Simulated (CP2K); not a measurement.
# The C K edge of imidazole in the gas phase

The C K edge of one free molecule of imidazole (C₃H₄N₂), computed by linear-response time-dependent DFT in CP2K (PBE with 45 % exact exchange, aug-cc-pVDZ basis) at a relaxed geometry; the core level is corrected by the GW2X method. Each line is drawn as a Gaussian of 0.6 eV full width. Dashed lines mark the ionisation thresholds.

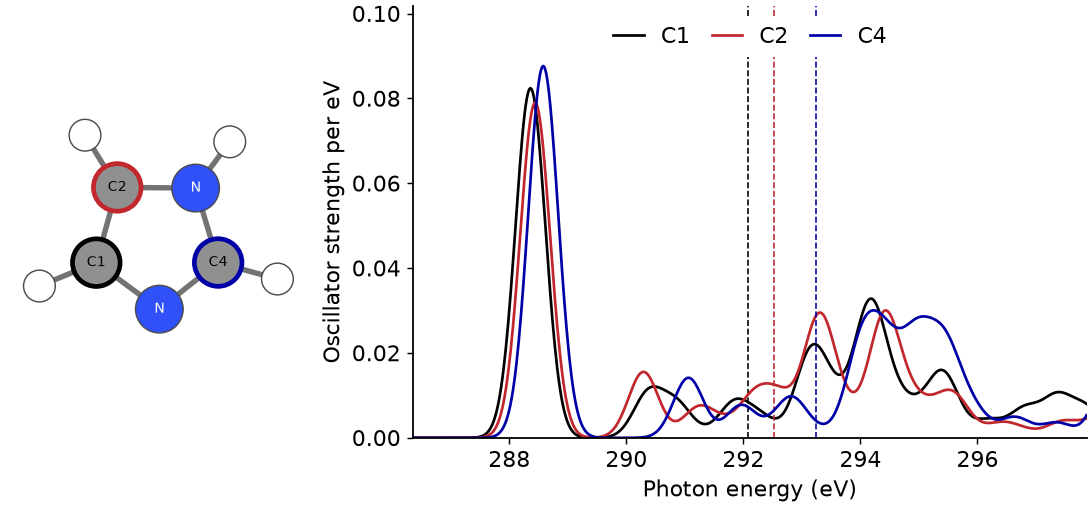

The first maxima lie at 288.4 eV for C1 (bonded to C, N and H), 288.4 eV for C2 (bonded to C, N and H) and 288.6 eV for C4 (bonded to two N and H). The level of C4 is the deepest: its ionisation energy, 293.2 eV, exceeds that of C1 by 1.2 eV. Against measured spectra such C 1s lines come out up to 2.5 eV too high, by how much varies from molecule to molecule. Vibrations aren't included. Above the threshold the continuum is cut into single lines by the finite basis, so their positions mean little.

Run time: 26 s on 2 threads of Arm Neoverse V1, shared host (CP2K, core-level spectrum, PBEh(45%), all-electron, C3H4N2, 9 atoms, basis aug-cc-pVDZ).
